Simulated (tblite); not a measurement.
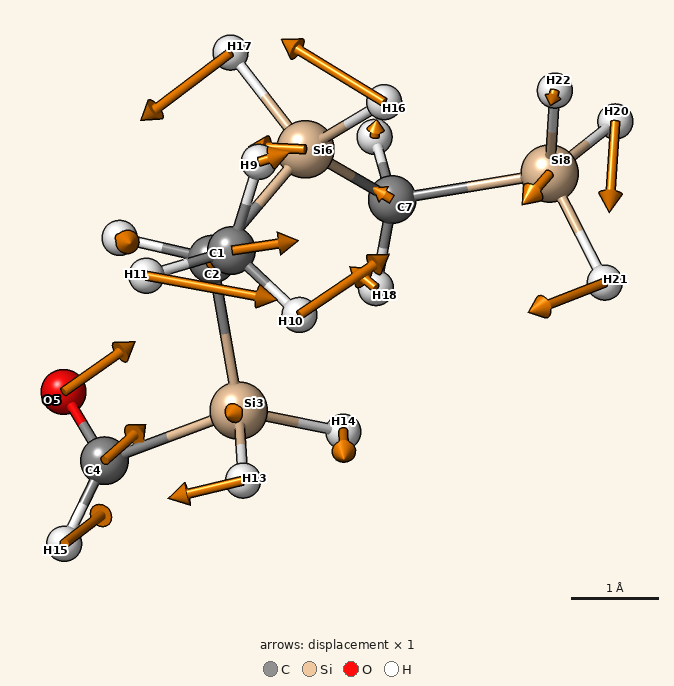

A relaxation of C₄H₁₄OSi₃. The starting structure is drawn; orange arrows show the displacements, at their true length. The two geometries are superimposed by the best rigid fit.

Style: ball-and-stick. Shown from a free direction.

All numbers below come from GFN2-xTB geometry optimisation, gas phase (tblite). 

**Which element moves most?**

Hydrogen: up to 1.59 Å, against 1.11 Å for oxygen.

**What did the optimiser do to the structure, and how much energy did it gain?**

The energy falls by 24.2 kcal/mol in 211 geometry steps. An H atom moves most after the best rigid fit: 1.59 Å. Largest moves by element: H 1.59 Å, O 1.11 Å, C 0.84 Å, Si 0.72 Å. Among the contacts that change: C–Si 1.835 → 1.926 Å, C–Si 1.837 → 1.893 Å, C–Si 1.870 → 1.915 Å, C–H 1.126 → 1.090 Å. Bond angles that change, for instance: Si–C–Si 106.8° → 117.6°, C–Si–H 106.7° → 114.0°, Si–C–O 115.6° → 122.9°. Among other motions, groups turn about C–Si by about 60°, C–Si by about 55°, C–Si by about 45°.

Timing: the GFN2-xTB geometry optimisation behind this (22 atoms in its input) took 4 s of wall time on one thread of Arm Neoverse N1, with a peak memory of 0.18 GiB. The host was shared, so the time is rough.
